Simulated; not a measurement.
**Single-point calculation, with input and output: W**

The run: single-point calculation of W (Im-3m, 1 atom in the cell). Method and program: DFT, LDA, all-electron datasets made for the crystal.

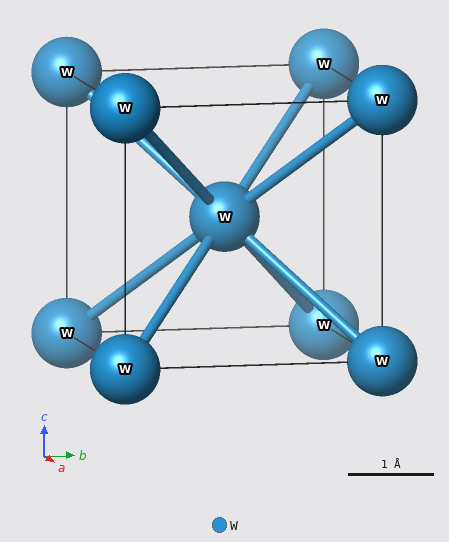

Figure 1. The input geometry (ball-and-stick view of the cell 2 times as large as that of the calculation, set on its symmetry axes, seen slightly off an axis). An atom can appear more than once, as a periodic image. Near neighbours in the periodic cell (some may lie outside the picture): W has 8 W at 2.71 Å.

### Input file
```yaml
crystal:
  lattice:
    - [-1.5674160006, 1.5674160006, 1.5674160006]
    - [1.5674160006, -1.5674160006, 1.5674160006]
    - [1.5674160006, 1.5674160006, -1.5674160006]
  atoms:
    - { symbol: W, position: [0.0, 0.0, 0.0] }
kpoints:
  mp_grid: { grid: [19, 19, 19] }
scf:
  occupations: { method: fermi_dirac, width: 0.08 }
hamiltonian:
  xc: lda
  pseudopotentials: { kind: all_electron, datasets: crystal }
output:
  forces: true
  stress: true
  eigenvalues: true
accuracy: low
```

Launched with:
```bash
dft run input.yaml --threads 1 --pin off --max-ram 2048MiB --backend cpu --events-out ev --progress --plain --runs-dir out
```

### Log
```
Error: hamiltonian.pseudopotentials.datasets: crystal, beside a feature not held to (accuracy, as the run sets its own cutoffs) — the datasets of this kind: all_electron run are made for its crystal, and no such run has been held to what stands beside, or a reason given rules it out; change each as told or leave it out, or set another kind (and leave the keys of all_electron out)
```

### What the run reported

- outcome: refused by the program
- space group (tolerance 0.01 Å): Im-3m (229)
- hardware: 1 thread of Arm Neoverse V1, 24 GiB of memory available, shared host

### Diagnosis

Settings chosen away from the usual ones: accuracy = "low". The program refused the input: “hamiltonian.pseudopotentials.datasets: crystal, beside a feature not held to (accuracy, as the run sets its own cutoffs) — the datasets of this kind: all_electron run are made for its crystal, and no such run has been held to what stands beside, or a reason given rules it out …” The input asks for low accuracy.

The run behind this lasted 0.03 s of wall time on one thread of Arm Neoverse V1. The machine was shared, and the program was a development build.
